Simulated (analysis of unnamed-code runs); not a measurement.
# Charge states of H_i in C

An H interstitial, placed behind a C atom, on its antibonding side (H_i) in C (Fd3̄m), in a supercell of 64 atoms. The energies are PBEsol results of SIESTA. Formation energies are given with chemical potentials of the pure elements. The solid line is the lowest formation energy, dotted lines continue each charge state, and the slope is the charge.

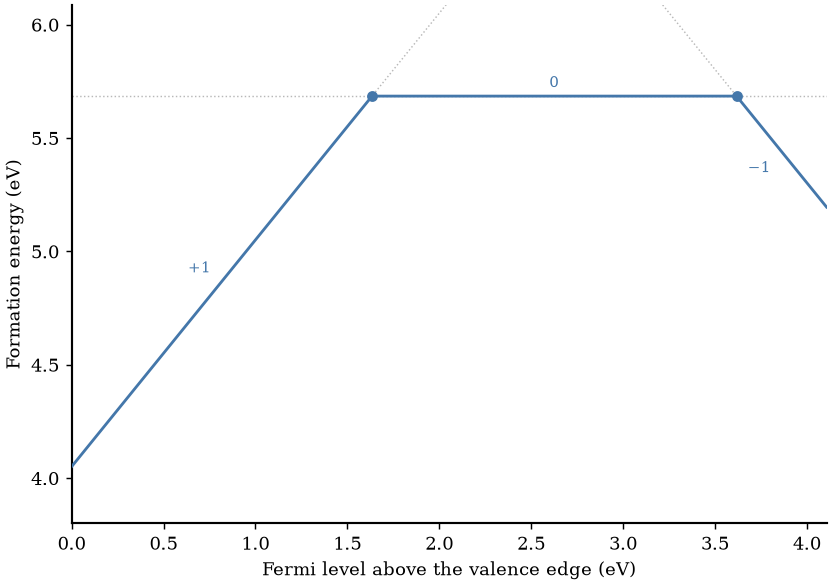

From the valence edge to the conduction edge the lowest charge state goes +1 → 0 → −1. The transition levels are ε(+1/0) = 1.63 eV and ε(0/−1) = 3.62 eV above the valence edge.

Charge states from +1 to −1 were run. Only this site was run; in some charge states another one may be lower. The corrections for finite cell size reach 0.44 eV. The gap of 4.11 eV is that of PBEsol, which is as a rule too small; with a hybrid functional levels can move by an eV or more too. The chemical potential of H is that of the pure element; where a compound with the host's elements holds it more firmly, the true limit is lower, which raises all these energies alike and leaves the levels alone.

Unless a measurement is named, the values are calculated.

Measured cost of this study's runs, whether or not they are used above (SIESTA, basis DZP), all on 1 thread of Arm Neoverse V1, shared host:

| run | level | formula | atoms | charge | runs | wall time |
| --- | --- | --- | --- | --- | --- | --- |
| SCF | PBEsol | C | 2 | 0 | 2 | 45 s each |
| SCF | PBEsol | C | 64 | 0 | 2 | 4.7 to 5.2 min each |
| relaxation | PBEsol | HC64 | 65 | +1 | 1 | 49 min |
| relaxation | PBEsol | HC64 | 65 | -1 | 1 | 58 min |
| relaxation | PBEsol, spin-polarised | HC64 | 65 | 0 | 1 | 85 min |
| SCF | PBEsol | HC64 | 65 | -1 | 1 | 8.3 min |
| SCF | PBEsol | HC64 | 65 | +1 | 1 | 8.4 min |
| SCF | PBEsol, spin-polarised | HC64 | 65 | 0 | 1 | 13 min |
